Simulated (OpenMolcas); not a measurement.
**A workflow on SiCNCl2 (SMILES N#C[Si](Cl)Cl)**

Wanted: a series of 8 runs (UHF/def2-SVP, CASSCF(5,5)/def2-SVP, CASPT2(5,5)/def2-SVP, CASPT2[IPEA 0](5,5)/def2-SVP, SC-NEVPT2(5,5)/def2-SVP, PC-NEVPT2(5,5)/def2-SVP, MC-PDFT[tPBE](5,5)/def2-SVP, MC-PDFT[ftPBE](5,5)/def2-SVP) of SiCNCl2. 

Program for the calculation: OpenMolcas 26.06.

**1. The molecule**

The species is SiCNCl2 (5 atoms), meant as a doublet with charge 0. As SMILES, `N#C[Si](Cl)Cl`. One bond was lengthened or shortened from a relaxed shape.

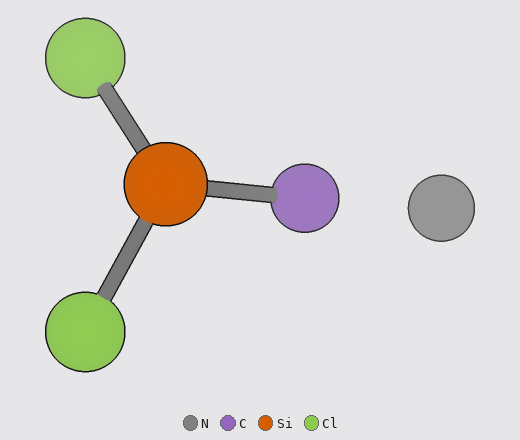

The structure, seen from a chosen angle (nitrogen grey, carbon purple, silicon orange, chlorine green).

**2. The energy at UHF/def2-SVP (run 1)**

Input file step1.input:

```
&GATEWAY
  BASLIB = $CurrDir
  COORD
  5
  angstrom
  N        1.462505      -1.626456       1.907458
  C        0.679800      -0.711000       0.665600
  Si      -0.019800       0.182100      -0.779800
  Cl      -1.952900      -0.397300      -0.997900
  Cl       0.141100       2.173800      -0.422800
  BASIS = def2-SVP
  GROUP = NoSym

&SEWARD

&SCF
  UHF
  SPIN = 2
  SCRAMBLE = 0.25
  PRORBITALS = 1
```

The basis set def2-SVP is read from a file made from the Basis Set Exchange's data (not shown).

Launch:

```
$ export MOLCAS_MEM=1860
$ pymolcas step1.input > step1.log
```

Standard output:

```text
--- Start Module: gateway ---
[...]
--- Stop Module: gateway /rc=_RC_ALL_IS_WELL_ ---
--- Start Module: seward ---
[...]
      Basis functions           82
--- Stop Module: seward /rc=_RC_ALL_IS_WELL_ ---
[...]
--- Start Module: scf ---
[...]
       Convergence after  27 Iterations
[...]
::    Total SCF energy                              -1299.6881854423
[...]
      Total spin, S                                     1.2370023609
[...]
      Total electronic charge=   61.000000
      Total            charge=   -0.000000
[...]
      Dipole Moment (debye):
      Origin of the operator (angstrom)=   -0.2847    0.2898   -0.2970
                   X=  4.2613E-01               Y= -1.3806E-01               Z= -9.3445E-01           Total=  1.0363E+00
      Quadrupole Moment (debye*angstrom):
[...]
--- Stop Module: scf /rc=_RC_ALL_IS_WELL_ ---
[...]
```

Wall time 8.4 s (1 thread of Intel Xeon 6975P-C (Granite Rapids), shared host); peak memory 0.46 GiB.

**3. The energy at CASSCF(5,5)/def2-SVP (run 2)**

Input file step2.input:

```
>>> EXPORT MOLCAS_PRINT=2
&gateway
baslib=$CurrDir
coord
5
angstrom
N        1.462505      -1.626456       1.907458
C        0.679800      -0.711000       0.665600
Si      -0.019800       0.182100      -0.779800
Cl      -1.952900      -0.397300      -0.997900
Cl       0.141100       2.173800      -0.422800
basis=def2-SVP
group=NoSym
&seward
&rasscf
fileorb=$CurrDir/step1.UnaOrb
spin=2
nactel=5 0 0
inactive=28
ras2=5
orblisting=Nothing
orbappear=Compact
```

The basis set def2-SVP is read from a file made from the Basis Set Exchange's data (not shown).

Launch:

```
$ export MOLCAS_MEM=1860
$ pymolcas step2.input > step2.log
```

Standard output:

```text
--- Start Module: gateway ---
[...]
--- Stop Module: gateway /rc=_RC_ALL_IS_WELL_ ---
--- Start Module: seward ---
[...]
      Basis functions           82
--- Stop Module: seward /rc=_RC_ALL_IS_WELL_ ---
[...]
--- Start Module: rasscf ---
[...]
      Number of active orbitals                  5
[...]
      Spin quantum number                      0.5
[...]
      Active orbitals                            5
[...]
      Number of CSFs                            75
[...]
      Number of root(s) required                 1
[...]
      Convergence after 15 iterations
[...]
      printout of CI-coefficients larger than  0.05 for root  1
      energy=   -1299.695704
      conf/sym  11111     Coeff  Weight
             1  22u00  -0.78810 0.62111
             3  u2200   0.05678 0.00322
             5  2200u   0.05581 0.00311
             6  2udu0  -0.11319 0.01281
             9  u2d0u  -0.22286 0.04967
            12  ud2u0  -0.08276 0.00685
[...]
      Natural orbitals and occupation numbers for root  1
      sym 1:   1.648595   1.616345   1.004659   0.383623   0.346778
      ************************************************************************************************************************
      *                                                    Final results                                                     *
[...]
::    RASSCF root number  1 Total energy:  -1299.69570439
[...]
      Total electronic charge=   61.000000
      Total            charge=   -0.000000
[...]
      Dipole Moment (debye):
      Origin of the operator (angstrom)=   -0.2847    0.2898   -0.2970
                   X=  1.2200E-01               Y=  2.4845E-01               Z= -1.5549E+00           Total=  1.5794E+00
      Quadrupole Moment (debye*angstrom):
[...]
--- Stop Module: rasscf /rc=_RC_ALL_IS_WELL_ ---
[...]
```

Wall time 6.9 s (1 thread of Intel Xeon 6975P-C (Granite Rapids), shared host); peak memory 0.45 GiB.

Run 3 isn't shown in full; the table further down has it.

**4. The energy at CASPT2[IPEA 0](5,5)/def2-SVP (run 4)**

Input file step4.input:

```
&GATEWAY
  BasLib=$CurrDir
  Coord
  5
  angstrom
  N        1.462505      -1.626456       1.907458
  C        0.679800      -0.711000       0.665600
  Si      -0.019800       0.182100      -0.779800
  Cl      -1.952900      -0.397300      -0.997900
  Cl       0.141100       2.173800      -0.422800
  Basis=def2-SVP
  Group=NoSym

&SEWARD

&RASSCF
  FileOrb=$CurrDir/step2.RasOrb
  Spin=2
  Nactel=5 0 0
  Inactive=28
  Ras2=5
  OrbListing=Nothing
  OrbAppear=Compact

&CASPT2
  IPEA=0
  Imaginary=0.1
  Frozen=17
```

The basis set def2-SVP is read from a file made from the Basis Set Exchange's data (not shown).

Launch:

```
$ export MOLCAS_MEM=1860
$ pymolcas step4.input > step4.log
```

Standard output:

```text
--- Start Module: gateway ---
[...]
--- Stop Module: gateway /rc=_RC_ALL_IS_WELL_ ---
[...]
      Basis functions           82
[...]
--- Start Module: rasscf ---
[...]
      Number of active orbitals                  5
[...]
      Spin quantum number                      0.5
[...]
      Active orbitals                            5
[...]
      Number of CSFs                            75
[...]
      Number of root(s) required                 1
[...]
      Convergence after  4 iterations
[...]
      printout of CI-coefficients larger than  0.05 for root  1
      energy=   -1299.695704
      conf/sym  11111     Coeff  Weight
             1  22u00  -0.78811 0.62111
             3  u2200   0.05678 0.00322
             5  2200u   0.05581 0.00311
             6  2udu0  -0.11319 0.01281
             9  u2d0u  -0.22286 0.04967
            12  ud2u0  -0.08276 0.00685
[...]
      Natural orbitals and occupation numbers for root  1
      sym 1:   1.648597   1.616348   1.004659   0.383620   0.346777
      ************************************************************************************************************************
      *                                                    Final results                                                     *
[...]
::    RASSCF root number  1 Total energy:  -1299.69570439
[...]
      Total electronic charge=   61.000000
      Total            charge=   -0.000000
[...]
      Dipole Moment (debye):
      Origin of the operator (angstrom)=   -0.2847    0.2898   -0.2970
                   X=  1.2204E-01               Y=  2.4841E-01               Z= -1.5549E+00           Total=  1.5794E+00
      Quadrupole Moment (debye*angstrom):
[...]
--- Stop Module: rasscf /rc=_RC_ALL_IS_WELL_ ---
[...]
--- Start Module: caspt2 ---
[...]
 ###    WARNING: User changed nr of frozen orbitals.                         ###
 ###############################################################################
[...]
      E2 (Variational):          -0.5617829604
      Total energy:           -1300.2574873519
[...]
      Reference weight:           0.80504
[...]
::    CASPT2 Root  1     Total energy:  -1300.25748735
[...]
--- Stop Module: caspt2 /rc=_RC_ALL_IS_WELL_ ---
[...]
```

It took 5.4 s on 1 thread of Intel Xeon 6975P-C (Granite Rapids), shared host; peak memory 0.46 GiB.

Runs 5 to 7 aren't shown in full; the table further down has their settings and results.

**5. A single-point energy at MC-PDFT[ftPBE](5,5)/def2-SVP (run 8)**

Input file step8.inp:

```
* CCl2NSi MC-PDFT

&GATEWAY
 BASLIB
 $CurrDir
 COORD
 5
 angstrom
 N        1.462505      -1.626456       1.907458
 C        0.679800      -0.711000       0.665600
 Si      -0.019800       0.182100      -0.779800
 Cl      -1.952900      -0.397300      -0.997900
 Cl       0.141100       2.173800      -0.422800
 BASIS
 def2-SVP
 GROUP
 NoSym

&SEWARD

&RASSCF
 FILEORB
 $CurrDir/step2.RasOrb
 SPIN
 2
 NACTEL
 5 0 0
 INACTIVE
 28
 RAS2
 5
 ORBLISTING
 Nothing
 ORBAPPEAR
 Compact

&MCPDFT
 KSDFT
 FT:PBE
```

The basis set def2-SVP is read from a file made from the Basis Set Exchange's data (not shown).

Launch:

```
$ export MOLCAS_MEM=1860
$ pymolcas step8.inp > step8.log
```

Standard output:

```text
--- Start Module: gateway ---
[...]
--- Stop Module: gateway /rc=_RC_ALL_IS_WELL_ ---
[...]
      Basis functions           82
[...]
--- Start Module: rasscf ---
[...]
      Number of active orbitals                  5
[...]
      Spin quantum number                      0.5
[...]
      Active orbitals                            5
[...]
      Number of CSFs                            75
[...]
      Number of root(s) required                 1
[...]
      Convergence after  4 iterations
[...]
      printout of CI-coefficients larger than  0.05 for root  1
      energy=   -1299.695704
      conf/sym  11111     Coeff  Weight
             1  22u00  -0.78811 0.62111
             3  u2200   0.05678 0.00322
             5  2200u   0.05581 0.00311
             6  2udu0  -0.11319 0.01281
             9  u2d0u  -0.22286 0.04967
            12  ud2u0  -0.08276 0.00685
[...]
      Natural orbitals and occupation numbers for root  1
      sym 1:   1.648597   1.616348   1.004659   0.383620   0.346777
      ************************************************************************************************************************
      *                                                    Final results                                                     *
[...]
::    RASSCF root number  1 Total energy:  -1299.69570439
[...]
      Total electronic charge=   61.000000
      Total            charge=   -0.000000
[...]
      Dipole Moment (debye):
      Origin of the operator (angstrom)=   -0.2847    0.2898   -0.2970
                   X=  1.2204E-01               Y=  2.4841E-01               Z= -1.5549E+00           Total=  1.5794E+00
      Quadrupole Moment (debye*angstrom):
[...]
--- Stop Module: rasscf /rc=_RC_ALL_IS_WELL_ ---
[...]
--- Start Module: mcpdft ---
[...]
 ###    WARNING: Deprecation warning: KSDF should be replaced                ###
 ###    with FUNC keyword                                                    ###
 ###############################################################################
[...]
::    MCPDFT root number  1 Total energy:  -1301.72182586
--- Stop Module: mcpdft /rc=_RC_ALL_IS_WELL_ ---
[...]
```

It took 6 s on 1 thread of Intel Xeon 6975P-C (Granite Rapids), shared host; peak memory 0.45 GiB.

**6. Overview of the runs**

```
run                         level  scramble           active rule   energy (Eh)  dipole moment (D) of the reference  wall time
  1                  UHF/def2-SVP      0.25                     –  -1299.688185                                1.04      8.4 s
  2          CASSCF(5,5)/def2-SVP         –  uhf natural orbitals  -1299.695704                                1.58      6.9 s
  3          CASPT2(5,5)/def2-SVP         –  uhf natural orbitals  -1300.244930                                1.58      5.7 s
  4  CASPT2[IPEA 0](5,5)/def2-SVP         –  uhf natural orbitals  -1300.257487                                1.58      5.4 s
  5       SC-NEVPT2(5,5)/def2-SVP         –  uhf natural orbitals  -1300.236445                                1.58      4.8 s
  6       PC-NEVPT2(5,5)/def2-SVP         –  uhf natural orbitals  -1300.237411                                1.58      5.4 s
  7   MC-PDFT[tPBE](5,5)/def2-SVP         –  uhf natural orbitals  -1301.440334                                1.58      5.1 s
  8  MC-PDFT[ftPBE](5,5)/def2-SVP         –  uhf natural orbitals  -1301.721826                                1.58        6 s
```

**7. Results**

```
                                                           quantity           value
                  run 8, MC-PDFT[ftPBE](5,5)/def2-SVP: total energy  -1301.72183 Eh
run 8, MC-PDFT[ftPBE](5,5)/def2-SVP: dipole moment (CASSCF density)          1.58 D
```

What this shows: Below the UHF energy at the same shape and in the same basis (def2-SVP): CASSCF(5,5) -7.5 mEh; CASPT2(5,5) -556.7 mEh; CASPT2[IPEA 0](5,5) -569.3 mEh; SC-NEVPT2(5,5) -548.3 mEh; PC-NEVPT2(5,5) -549.2 mEh. Active-space methods hold only the correlation inside their space unless a perturbation or CI step follows. Spin contamination of the reference: run 1 ⟨S²⟩ = 2.77. Where it is this large, the reference is a mixture of spin states, and values that rest on it are in doubt. All runs together took 48 s, the longest 8.4 s.
